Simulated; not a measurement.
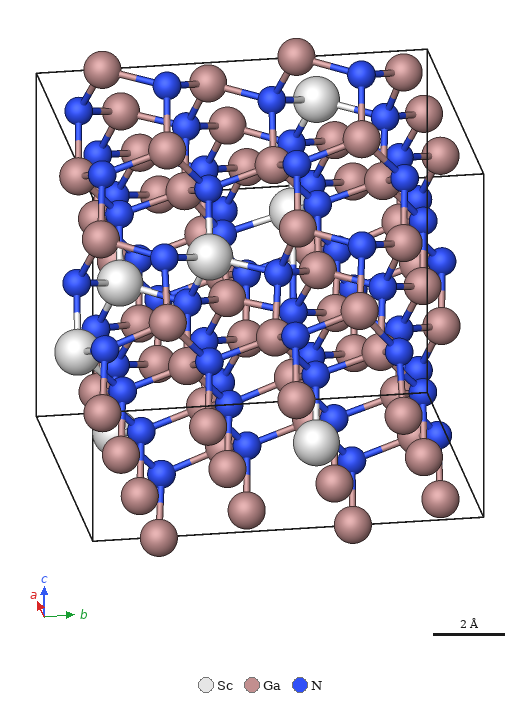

**Figure 1.** The structure (ball-and-stick view of the cell of the calculation, seen at an oblique angle). An atom can appear more than once, as a periodic image.

Single-point calculation of Sc6Ga42N48 (part 1 of 2)

The run: single-point calculation of Sc6Ga42N48 (96 atoms in the cell). Method and program: DFT, r2SCAN, PAW, plane waves.

The structure was built on a prototype by a generator; it need not be a known phase.

What the program printed
```
Pseudopotentials: kind: paw
Functional definition: r2SCAN
  parameter k0 = 0.174
  parameter k1 = 0.065
  parameter a1 = 4.9479
  exchange = r2scan_x(k0 = k0, k1 = k1, a1 = a1)
  correlation = r2scan_c
Crystal: 96 atoms, lattice volume = 1123.570 Å³
Basis set: ecut = 500 eV, 28439 PW (Γ), exchange–correlation on 288×360×320 points (64 copies of the dense FFT grid, shifted against one another)
Bands: 522, of which v1, the nominal top of the filled ones, is band 426 counted from 1 (425 counted from 0)
Symmetry: 1 space group operations
k-points: 1
Non-local potential: Sc, projectors of the file, l = 0: 3, l = 1: 2, l = 2: 3, l = 3: 1
Non-local potential: Ga, projectors of the file, l = 0: 2, l = 1: 2, l = 2: 3, l = 3: 1
Non-local potential: N, projectors of the file, l = 0: 2, l = 1: 2, l = 2: 1
PAW form: soft (Blöchl's): semilocal exchange-correlation on the pseudo side does not see the compensation charge
PAW frozen core: Sc, regenerated for the run's functional (the file was generated under x = pbe(κ = 0.804, μ = 0.2195149727645171), c = pbe(β = 0.06672455060314922))
PAW frozen core: Ga, regenerated for the run's functional (the file was generated under x = pbe(κ = 0.804, μ = 0.2195149727645171), c = pbe(β = 0.06672455060314922))
PAW frozen core: N, regenerated for the run's functional (the file was generated under x = pbe(κ = 0.804, μ = 0.2195149727645171), c = pbe(β = 0.06672455060314922))
PAW one-centre angular grid: Sc, 590 points (default); XC on 160 Gauss nodes
PAW one-centre angular grid: Ga, 590 points (default); XC on 160 Gauss nodes
PAW one-centre angular grid: N, 302 points (default); XC on 160 Gauss nodes
Initial density: superposition of atomic densities (neutral atoms: chi_scale 0, normalization atom), corrected by the library's trained network
Initial wavefunctions: pseudopotential atomic-orbital guess
Functional: x = r2scan, c = r2scan; τ floored in thin density (d = 2e-4 eV/Å³)
SCF iter   1: F=—  HF=-190579.461706 eV  |F-HF|=—  |Δ(HF+E_count)|=         —  Δρ=1.30e-2  dr2=1.35e0  dr2_τ=4.83e0  ethr=1.77e-3  ⟨swp⟩=6.0  Hψ=2063  notcnv=0  defer=42
preconditioner: auto → Resta (q_TF=auto, 2.605 Å⁻¹)  ε∞=4.5  [insulator: Δε(μ)=3.639 eV  Ē_g=17.258 eV  σ=0.010 eV  W_gap=1.00  n_scr=336 (ndim 8)  ℏωp=32.1 eV  f_vac=0.007  D(μ)=0.00/eV (n_scr^D=0)  ε∞_Penn≈4.5]
SCF iter   2: F=—  HF=-190580.881188 eV  |F-HF|=—  |Δ(HF+E_count)|=    1.42e0  Δρ=5.61e-3  dr2=2.35e-1  dr2_τ=1.26e-2  ethr=1.58e-4  ⟨swp⟩=3.0  Hψ=1035  notcnv=0  defer=92
SCF iter   3: F=—  HF=-190580.868508 eV  |F-HF|=—  |Δ(HF+E_count)|=   1.27e-2  Δρ=3.40e-3  dr2=5.47e-2  dr2_τ=3.27e-3  ethr=2.76e-5  ⟨swp⟩=7.0  Hψ=866  notcnv=0  defer=92
SCF iter   4: F=—  HF=-190580.867724 eV  |F-HF|=—  |Δ(HF+E_count)|=   7.83e-4  Δρ=5.74e-4  dr2=3.17e-3  dr2_τ=6.41e-4  ethr=6.42e-6  ⟨swp⟩=5.0  Hψ=858  notcnv=0  defer=92
SCF iter   5: F=—  HF=-190580.868112 eV  |F-HF|=—  |Δ(HF+E_count)|=   3.87e-4  Δρ=1.82e-4  dr2=2.78e-4  dr2_τ=5.04e-5  ethr=3.72e-7  ⟨swp⟩=2.0  Hψ=830  notcnv=0  defer=92
SCF iter   6: F=—  HF=-190580.868250 eV  |F-HF|=—  |Δ(HF+E_count)|=   1.38e-4  Δρ=8.91e-5  dr2=7.09e-5  dr2_τ=1.05e-5  ethr=3.26e-8  ⟨swp⟩=2.0  Hψ=832  notcnv=0  defer=92
SCF iter   7: F=—  HF=-190580.870832 eV  |F-HF|=—  |Δ(HF+E_count)|=   2.58e-3  Δρ=1.22e-5  dr2=1.36e-6  dr2_τ=1.55e-7  ethr=8.32e-9  ⟨swp⟩=2.0  Hψ=880  notcnv=0  defer=92
SCF iter   8: F=—  HF=-190580.870833 eV  |F-HF|=—  |Δ(HF+E_count)|=   1.42e-6  Δρ=6.44e-6  dr2=4.57e-7  dr2_τ=6.69e-8  ethr=1.60e-10  ⟨swp⟩=2.0  Hψ=849  notcnv=0  defer=92
SCF iter   9: F=-190580.870833 eV  HF=-190580.870833 eV  |F-HF|=1.54e-8  |Δ(HF+E_count)|=   2.65e-8  Δρ=2.26e-6  dr2=5.47e-8  dr2_τ=6.75e-9  ethr=1.17e-11  ⟨swp⟩=13.0  Hψ=3926  notcnv=0
SCF 1 converged in 9 iterations: F = -190580.870833 eV  dr2 = 5.47e-8
  greatest PAW one-centre occupation: 0.999 electrons in one spin orbital (limit 2), on the Sc atom at site 1 (counted from 0), in its partial waves of l = 1
```

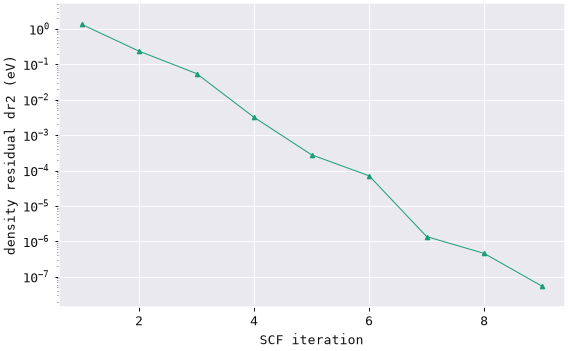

**Figure 2.** Convergence of the self-consistent field: density residual dr2 against the SCF iteration. The residual falls at every step.

```
NSCF: frozen V_eff on 1 k-points
SCF converged after 9 iterations
Free energy (F): -190580.870833 eV
Harris-Foulkes:  -190580.870833 eV  (|F-HF|=1.54e-8)
Internal energy: -190580.870833 eV  (E = F + TS)
E sigma→0 (E₀):  -190580.870833 eV
Fermi energy:    10.875217 eV
--- Per-component energies (eV) ---
  E_band       = -1576.004853
  E_kinetic    = 12756.307435
  E_local      = -89105.872592  (includes V_loc(G=0)·N_el)
  E_nonlocal   = 20764.731264
  E_hartree    = 40427.248385
  E_xc         = -6085.884810
  E_vxc        = -7409.026404  (∫ρ·V_xc dr)
  E_paw        = -96328.964338  (= ΣΔE_a)
  E_vpaw       = -19853.053156  (= ΣTr[D̂ρ^β])
  E_aug_tail   = -0.000856  (compensation charges beyond the density's cutoff)
  E_vtau       = 416.434583  (kinetic-family band-sum trace: ∫τ·v_τ [+ j·A + Jᵃ·Aᵃ] dr)
  E_ewald      = -72978.156336
  E_core_change = -30.278986  (= ΣΔE_core)
  E_smearing   = -0.000000  (= −TS)
  E_closure    = -0.000000  (closes the sum)
  Σ components = -190580.870833   (vs F -190580.870833, Δ=0.00e0)
--- Forces (eV/Å), atoms counted from 1 ---
  atom   1  Sc     0.02681922     0.00286438    -0.01773762
  atom   2  Sc    -0.01710571     0.00380315    -0.03825488
  atom   3  Sc    -0.00727155    -0.00168389    -0.02939447
  atom   4  Sc    -0.02365474    -0.01720938    -0.00169247
  atom   5  Sc     0.00799621     0.02466714    -0.02421990
  atom   6  Sc     0.00312637     0.00185622    -0.00070101
  atom   7  Ga     0.00343043    -0.00391110    -0.00338400
  atom   8  Ga     0.00896910    -0.01249345    -0.02247706
  atom   9  Ga    -0.00246697    -0.00575910     0.02279043
  atom  10  Ga    -0.00987862     0.02356375    -0.01476199
  atom  11  Ga     0.00209968     0.00181315     0.02015972
  atom  12  Ga     0.01030618     0.00599603    -0.01493311
  atom  13  Ga     0.00676424    -0.01639974     0.00083672
  atom  14  Ga     0.00031122    -0.00589271    -0.01081585
  atom  15  Ga    -0.00965962     0.01527783    -0.00269079
  atom  16  Ga     0.00522629    -0.02586787    -0.01304875
  atom  17  Ga     0.00357482     0.00631245    -0.00320193
  atom  18  Ga    -0.00198651     0.00164725     0.00922646
  atom  19  Ga    -0.02102062     0.00809062     0.00306910
  atom  20  Ga    -0.00260293    -0.01421699     0.02161814
  atom  21  Ga     0.00037417     0.00021724    -0.00908751
  atom  22  Ga    -0.00806164    -0.01835736    -0.00380640
  atom  23  Ga    -0.01686595     0.00303783    -0.00758212
  atom  24  Ga     0.00110996     0.00812378     0.01091064
  atom  25  Ga     0.01612021     0.00680473     0.00929830
  atom  26  Ga     0.00437700    -0.02150995     0.00690378
  atom  27  Ga     0.01409638     0.00632393    -0.00178181
  atom  28  Ga     0.02020525    -0.02415813     0.00492272
  atom  29  Ga    -0.00280814     0.01500479     0.00800870
  atom  30  Ga    -0.01754662    -0.02319788     0.00186242
  atom  31  Ga     0.00919713     0.00388123    -0.00114381
  atom  32  Ga     0.00595161    -0.01356737    -0.01106586
  atom  33  Ga    -0.00287304    -0.00117980    -0.00193685
  atom  34  Ga    -0.01320657     0.01214827    -0.00942855
  atom  35  Ga     0.00574077    -0.01766345    -0.00834444
  atom  36  Ga    -0.01217992     0.00735062     0.00106945
  atom  37  Ga     0.00594101    -0.01602652    -0.01811147
  atom  38  Ga    -0.01371831     0.01501630     0.00585286
  atom  39  Ga    -0.00592502     0.00912358    -0.00099698
  atom  40  Ga    -0.00079564    -0.02517152    -0.00123547
  atom  41  Ga    -0.00672884     0.00731793     0.00921063
  atom  42  Ga    -0.00114393    -0.00535999    -0.00198060
  atom  43  Ga     0.00948527     0.00399718    -0.00809219
  atom  44  Ga     0.01610613     0.01436341    -0.00552890
  atom  45  Ga    -0.01026738     0.00105072    -0.00861747
  atom  46  Ga     0.00464062     0.01148305    -0.01337799
  atom  47  Ga     0.01317639     0.01169840     0.00927956
  atom  48  Ga    -0.01071225     0.00295131    -0.01204990
  atom  49  N     -0.00014703     0.12695185    -0.09163941
  atom  50  N     -0.00185605    -0.00086266    -0.00203596
  atom  51  N      0.10287331     0.04481882    -0.04036556
  atom  52  N     -0.00023998     0.00806348    -0.00069466
  atom  53  N     -0.00725830    -0.00196925     0.00633503
  atom  54  N     -0.00200976    -0.00011970    -0.00317404
  atom  55  N     -0.00325084     0.01318542     0.00536538
  atom  56  N     -0.00298184    -0.00588360     0.00268751
  atom  57  N     -0.10033630     0.04994159    -0.03093049
  atom  58  N     -0.00136783     0.00397697     0.12354491
  atom  59  N      0.00621665    -0.00513968     0.00420665
  atom  60  N      0.00400032    -0.10788514    -0.04344735
  atom  61  N      0.00033608     0.00719577     0.00816124
  atom  62  N     -0.09285548     0.05315171    -0.04110916
  atom  63  N     -0.00071903    -0.11029201    -0.03834911
  atom  64  N      0.00566452     0.00163830     0.00421879
  atom  65  N     -0.00009951     0.00308534     0.01503617
  atom  66  N     -0.00035001     0.00021174     0.12968443
  atom  67  N      0.00551635     0.00664638     0.13434951
  atom  68  N      0.09915846     0.05630979    -0.03410632
  atom  69  N     -0.00248653     0.00191102    -0.00230162
  atom  70  N      0.00151943    -0.00122932     0.00082057
  atom  71  N     -0.00417047    -0.10388099    -0.03822204
  atom  72  N     -0.01077138    -0.00234632     0.00246345
  atom  73  N     -0.00309541     0.00312474     0.13171609
  atom  74  N     -0.00209930     0.00480020     0.01128284
  atom  75  N      0.09811707    -0.05200054    -0.03448754
  atom  76  N     -0.00162738    -0.00369695    -0.00731243
  atom  77  N     -0.09197156    -0.05512181    -0.03673113
  atom  78  N      0.00093688    -0.00120778    -0.00316229
  atom  79  N      0.00462715     0.00751259     0.00884157
  atom  80  N      0.00289310    -0.00066137    -0.00207025
  atom  81  N      0.00414844     0.00356377     0.00394000
  atom  82  N      0.00104180     0.00453506     0.00306769
  atom  83  N     -0.00065292    -0.00558845     0.00544701
  atom  84  N      0.00199993     0.00095203    -0.00111041
  atom  85  N      0.11318165    -0.05750390     0.10643458
  atom  86  N      0.00544267    -0.00394015     0.01436121
  atom  87  N     -0.11209979     0.05986650    -0.08338569
  atom  88  N      0.00227538    -0.00335579    -0.01130132
  atom  89  N     -0.00130906    -0.00070027     0.01757159
  atom  90  N     -0.11388558    -0.06291800     0.10446876
  atom  91  N      0.00446143     0.00135675     0.00603518
  atom  92  N      0.00081346     0.00169163     0.00037034
  atom  93  N      0.00322013     0.10751518    -0.04093849
  atom  94  N      0.09743081    -0.05467731    -0.04495748
  atom  95  N      0.00290832    -0.00647778    -0.00294089
  atom  96  N      0.00217669     0.10940416    -0.03918803
  max |Σ_I F_I| component: 1.12e-4 eV/Å
--- Band table (eV) ---
```

Time and hardware: the r2SCAN single point behind this (96 atoms in its input) took 18 s of wall time on one NVIDIA H100 GPU, with 4 threads of AMD EPYC 7R13. Launch command: `dft run in.yaml --threads 4 --pin off --max-ram 61750MiB --runs-dir r --events-out ev --progress --plain --backend cuda --devices 0, --max-vram 37GiB`. The host was shared, so the time is rough. The program was a development build.
